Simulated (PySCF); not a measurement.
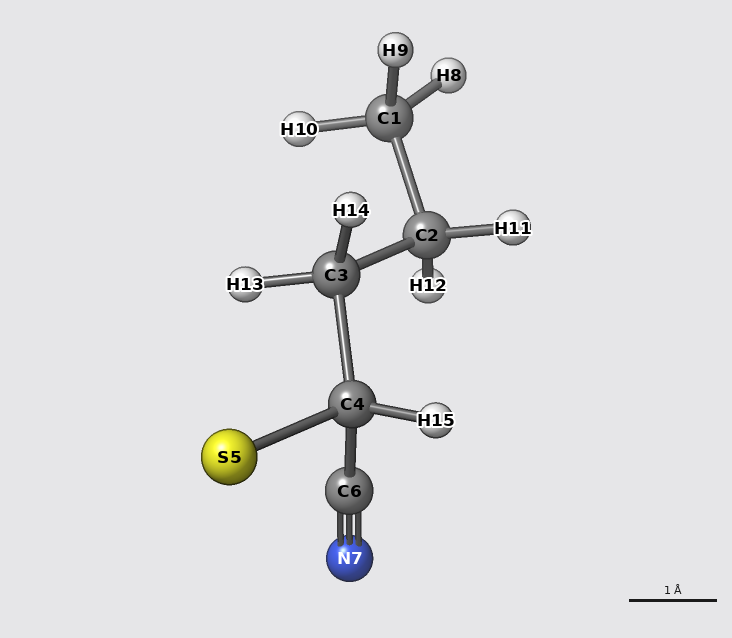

Numbered structure. State: charge −1, singlet. Geometry: a distorted geometry made from a computed GFN2-xTB structure, not a minimum.

List the bonds and their lengths.

| bond | length (Å) | order |
| --- | --- | --- |
| C1–C2 | 1.510 | single |
| C1–H8 | 1.094 | single |
| C1–H9 | 1.197 | single |
| C1–H10 | 1.140 | single |
| C2–C3 | 1.546 | single |
| C2–H11 | 1.110 | single |
| C2–H12 | 1.140 | single |
| C3–C4 | 1.608 | single |
| C3–H13 | 1.107 | single |
| C3–H14 | 1.135 | single |
| C4–S5 | 1.912 | single |
| C4–C6 | 1.394 | single |
| C4–H15 | 1.136 | single |
| C6–N7 | 1.179 | triple |

Cost: the PBE0/pcSseg-1 NMR shielding run behind this (15 atoms in its input) took 37 s of wall time on one thread (processor not recorded).
